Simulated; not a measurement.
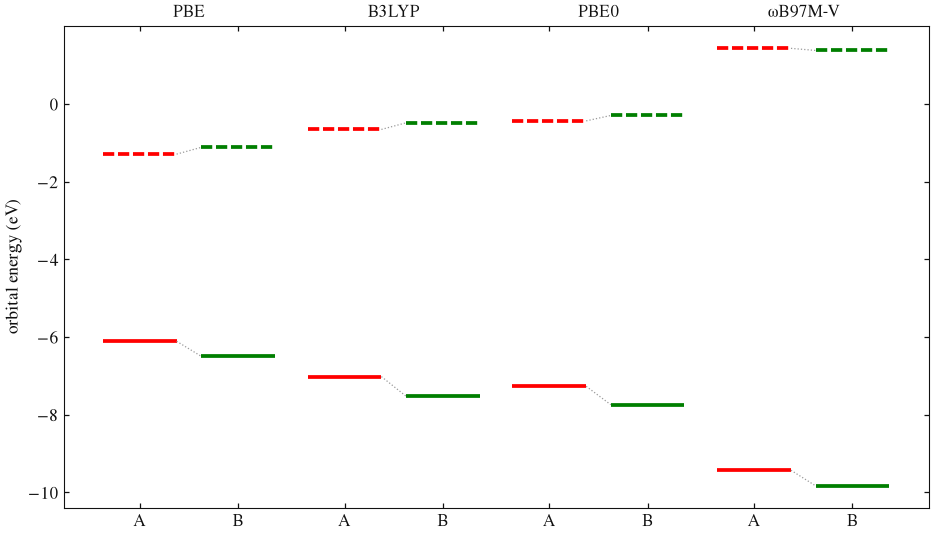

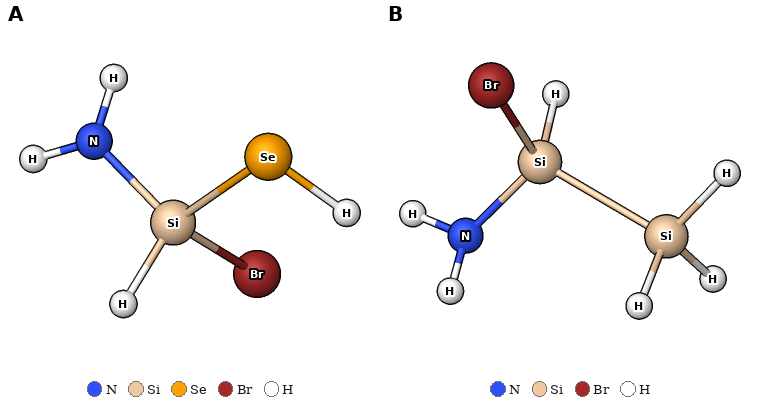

One change: A, SiNH₄SeBr (SMILES N[Si@H]([SeH])Br), becomes B, Si₂NH₆Br (SMILES N[Si@H]([SiH3])Br). SeH on Si is replaced by SiH₃. HOMO (solid) and LUMO (dashed) computed in def2-TZVPP at PBE0-D4/def2-TZVP geometries, both minima by their frequencies, gas phase. Empty levels above zero depend strongly on the basis.

What does the change do to HOMO and LUMO?

PBE: the HOMO falls by 0.39 eV, the LUMO rises by 0.17 eV, and the separation goes from 4.82 to 5.38 eV. B3LYP: the HOMO falls by 0.50 eV, the LUMO rises by 0.17 eV, and the separation goes from 6.36 to 7.04 eV. PBE0: the HOMO falls by 0.47 eV, the LUMO rises by 0.14 eV, and the separation goes from 6.83 to 7.45 eV. ωB97M-V: the HOMO falls by 0.40 eV, the LUMO falls by 0.05 eV, and the separation goes from 10.86 to 11.21 eV.

Do the functionals agree on the effect?

Not on every direction; the HOMO shift lies between −0.50 and −0.39 eV and the LUMO shift between −0.05 and 0.17 eV, while the separations themselves differ by up to 6.0 eV between functionals.
